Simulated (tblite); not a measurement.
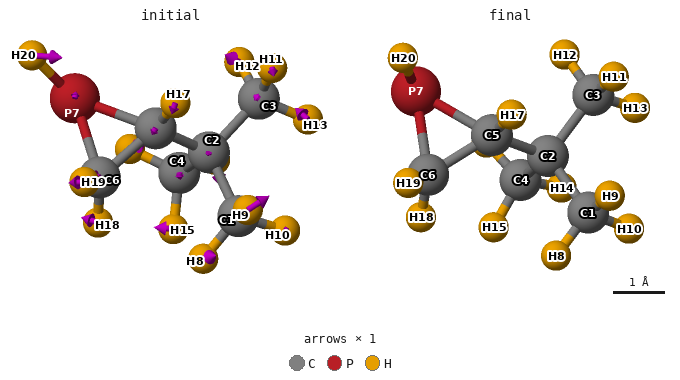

The structure of C6H13P before (left) and after (right) a relaxation, at one scale. The purple arrows give the displacements, at their true length.

A ball-and-stick model, seen at a tilt.

These are results of GFN2-xTB geometry optimisation, gas phase (tblite), not measurements. 

**What changed between the two?**

The energy falls by 25.2 kcal/mol in 83 geometry steps. The atom that moves furthest after the best rigid fit is an H atom (0.70 Å). Largest moves by element: H 0.70 Å, C 0.28 Å, P 0.15 Å. Near-neighbour distances that change, for instance: H–P 1.461 → 1.402 Å, C–H 1.135 → 1.088 Å, C–C 1.488 → 1.531 Å, C–P 1.828 → 1.857 Å. Bond angles that change, for instance: C–P–H 120.6° → 94.6°, C–P–H 112.1° → 95.2°, C–C–C 115.2° → 122.3°. Among other motions, torsion angles change about C–C by about 30°. Cost: 0.59 s on 1 thread of Arm Neoverse V1, with other jobs on the host.
